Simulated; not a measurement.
# LiCl (SMILES [Li][Cl]): levels of theory compared

We compute a comparison of 6 runs (BLYP/STO-3G, UPBE0/STO-3G, r2SCAN/STO-3G, r2SCAN0/STO-3G, UMP2/STO-3G, BCCD(T)/STO-3G) of LiCl. 

Program for the calculation: unnamed code.

28 further runs of the same task are left out: 2 that didn't finish, 26 set aside as unsound or not needed.

## (1) Starting point

The species is LiCl (2 atoms), meant as a singlet with charge 0. SMILES: `[Li][Cl]`. The Cl2–Li1 distance was set to 2.517 Å, away from the relaxed value.

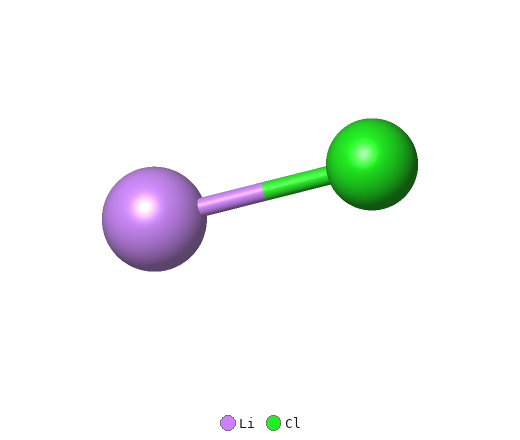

The structure, seen from a chosen angle (lithium purple, chlorine green).

## (2) The energy at BLYP/STO-3G (run 1)

File input.yaml:

```yaml
crystal:
  periodic: [false, false, false]
  atoms:
    - symbol: Li
      position_ang: [1.285551, -0.459151, 0.646181]
    - symbol: Cl
      position_ang: [-0.857060, 0.306110, -0.430800]
basis:
  gaussian:
    orbitals: STO-3G
hamiltonian:
  xc: {name: BLYP}
accuracy: high
```

Command:

```
$ dft run input.yaml --threads 1 --pin off --max-ram 3480MiB --events-out events.jsonl --progress --plain --runs-dir runs
```

What it wrote:

```text
Warning: RAYON_NUM_THREADS=1 ignored (pool sized by the plan → 1); use --threads N
Functional definition: BLYP
  name "BLYP"
  parameter beta = 0.0042
  parameter a = 0.04918
  parameter b = 0.132
  parameter c = 0.2533
  parameter d = 0.349
  exchange = b88_x(beta = beta)
  correlation = lyp_c(a = a, b = b, c = c, d = d)
218 factors; integrals over basis functions are off by at most 2.7e-7 eV
mean field evaluation 1: about -12586.0413 eV, gradient 1.0e1 eV
mean field evaluation 2: about -12518.0295 eV, gradient 1.0e2 eV
mean field evaluation 4: about -12587.2517 eV, gradient 2.7e0 eV
mean field evaluation 8: about -12587.2811 eV, gradient 3.0e-1 eV
mean field evaluation 16: about -12587.2818 eV, gradient 7.4e-7 eV
mean field -12587.28175788 eV, -462.5740726361 hartree, gradient 2.9e-8 eV, S^2 0.000000; 0 other end points of the search recorded, 0 dependent functions left out
reference -12587.28179661 eV, -462.5740740592 hartree; 10, 10 occupied and 4, 4 virtual orbitals, 218 factors
Total energy: -12587.28179661 eV, -462.5740740592 hartree
```

Run time: 0.62 s. Hardware: 1 thread of Arm Neoverse V1, shared host.

## (3) The energy at UPBE0/STO-3G (run 2)

Changes to input.yaml since step 2:

```diff
@@ -10,4 +10,7 @@
     orbitals: STO-3G
+magnetization:
+  spin_polarized: true
+  initial_magnetization: 0
 hamiltonian:
-  xc: {name: BLYP}
+  xc: pbe0
 accuracy: high
```

Command:

```
$ dft run input.yaml --threads 1 --pin off --max-ram 3480MiB --events-out events.jsonl --progress --plain --runs-dir runs
```

What it wrote:

```text
Warning: RAYON_NUM_THREADS=1 ignored (pool sized by the plan → 1); use --threads N
Functional definition: PBE0
  name "PBE0"
  parameter a = 0.25
  parameter kappa = 0.804
  parameter beta = 0.06672455060314922
  exchange = (1 - a)*pbe_x(kappa = kappa, mu = beta*pi^2/3) + a*exact_x
  correlation = pbe_c(beta = beta)
218 factors; integrals over basis functions are off by at most 2.7e-7 eV
mean field evaluation 1: about -12583.2930 eV, gradient 7.1e0 eV
mean field evaluation 2: about -12579.5765 eV, gradient 2.2e1 eV
mean field evaluation 4: about -12584.5281 eV, gradient 3.8e-2 eV
mean field evaluation 8: about -12584.5734 eV, gradient 1.6e-2 eV
mean field evaluation 16: about -12584.5734 eV, gradient 9.8e-9 eV
mean field -12584.57344223 eV, -462.4745438717 hartree, gradient 1.4e-8 eV, S^2 0.000000; 0 other end points of the search recorded, 0 dependent functions left out
reference -12584.57344465 eV, -462.4745439605 hartree; 10, 10 occupied and 4, 4 virtual orbitals, 218 factors
Total energy: -12584.57344465 eV, -462.4745439605 hartree
```

Run time: 1.3 s. Hardware: 1 thread of Arm Neoverse V1, shared host; peak memory 0.11 GiB.

## (4) A single-point energy at r2SCAN/STO-3G (run 3)

File in.yaml:

```yaml
basis:
  gaussian: {orbitals: STO-3G}
crystal:
  periodic: [false, false, false]
  atoms:
    - symbol: Li
      position_ang: [1.285551, -0.459151, 0.646181]
    - symbol: Cl
      position_ang: [-0.857060, 0.306110, -0.430800]
hamiltonian: {xc: {name: r2SCAN}}
accuracy: high
```

Command:

```
$ dft run in.yaml --threads 1 --pin off --max-ram 3480MiB --events-out events.jsonl --progress --plain --runs-dir runs
```

What it wrote:

```text
Warning: RAYON_NUM_THREADS=1 ignored (pool sized by the plan → 1); use --threads N
Functional definition: r2SCAN
  name "r2SCAN"
  parameter k0 = 0.174
  parameter k1 = 0.065
  parameter a1 = 4.9479
  exchange = r2scan_x(k0 = k0, k1 = k1, a1 = a1)
  correlation = r2scan_c
218 factors; integrals over basis functions are off by at most 2.7e-7 eV
mean field evaluation 1: about -12587.3242 eV, gradient 9.6e0 eV
mean field evaluation 2: about -12578.3480 eV, gradient 4.8e1 eV
mean field evaluation 4: about -12588.4482 eV, gradient 3.3e-2 eV
mean field evaluation 8: about -12588.4309 eV, gradient 6.0e-3 eV
mean field evaluation 16: about -12588.4309 eV, gradient 3.5e-8 eV
mean field -12588.43091254 eV, -462.6163032907 hartree, gradient 3.4e-8 eV, S^2 0.000000; 0 other end points of the search recorded, 0 dependent functions left out
reference -12588.43091335 eV, -462.6163033207 hartree; 10, 10 occupied and 4, 4 virtual orbitals, 218 factors
Total energy: -12588.43091335 eV, -462.6163033207 hartree
```

It took 1.8 s on 1 thread of Arm Neoverse V1, shared host; peak memory 0.12 GiB.

Runs 4 to 5 aren't shown in full; the table further down has their settings and results.

## (5) The energy at BCCD(T)/STO-3G (run 6)

File in.yaml:

```yaml
crystal:
  periodic: [false, false, false]
  atoms:
    - {symbol: Li, position_ang: [1.285551, -0.459151, 0.646181]}
    - {symbol: Cl, position_ang: [-0.857060, 0.306110, -0.430800]}
basis:
  gaussian:
    orbitals: STO-3G
correlation:
  method: bccd_t
  frozen_orbitals: {Cl: 5, Li: 0}
accuracy: high
scf:
  omitted_lower_state_checks: [cluster_reference, increment]
```

Command:

```
$ dft run in.yaml --threads 1 --pin off --max-ram 3480MiB --events-out events.jsonl --progress --plain --runs-dir runs
```

What it wrote, shortened:

```text
Warning: RAYON_NUM_THREADS=1 ignored (pool sized by the plan → 1); use --threads N
Functional definition: HF
  name "HF"
[...]
218 factors; integrals over basis functions are off by at most 2.7e-7 eV
[...]
mean field -12570.24096704 eV, -461.9478351232 hartree, gradient 2.4e-8 eV, S^2 0.000000; 0 other end points of the search recorded, 0 dependent functions left out
5 core orbitals not correlated: weight in the atoms' cores, before any rotation towards them, 1.000 or more for the frozen orbitals, at most 0.000 for the correlated occupied ones
reference -12570.24096704 eV, -461.9478351232 hartree; 5, 5 occupied and 4, 4 virtual orbitals, 218 factors
second order -0.37261753 eV of doubles, -0.00000000 eV of singles
cycle   1  -0.39111919 eV  change   -1.9e-2 eV  update   7.0e-2
[...]
cycle  20  -0.44433360 eV  change  -2.3e-10 eV  update  7.9e-10
perturbative correction -0.08639277 eV, -0.0031748758 hartree
Total energy: -12570.77169341 eV, -461.9673389577 hartree
Checks for a lower state left out: cluster_reference, increment
```

Wall time 0.22 s (1 thread of Arm Neoverse V1, shared host).

## (6) All runs side by side

```
run           level  frozen core orbitals  energy (Eh)  wall time
  1     BLYP/STO-3G                     –  -462.574074     0.62 s
  2    UPBE0/STO-3G                     –  -462.474544      1.3 s
  3   r2SCAN/STO-3G                     –  -462.616303      1.8 s
  4  r2SCAN0/STO-3G                     –  -462.627737      1.9 s
  5     UMP2/STO-3G                     5  -461.961529     0.08 s
  6  BCCD(T)/STO-3G                     5  -461.967339     0.22 s
```

## (7) What came out

| quantity | value |
| --- | --- |
| run 6: total energy | -461.96734 Eh |
| run 6: correlation energy (5 core orbitals frozen) | -19.5 mEh |
| run 6: (T) correction | -3.17 mEh |

**Reading.** Totals of different functionals can't be ranked against each other. In runs 1, 2, 3, 4, 5, 6 the basis is minimal, so the values are rough. All runs together took 5.9 s, the longest 1.9 s.
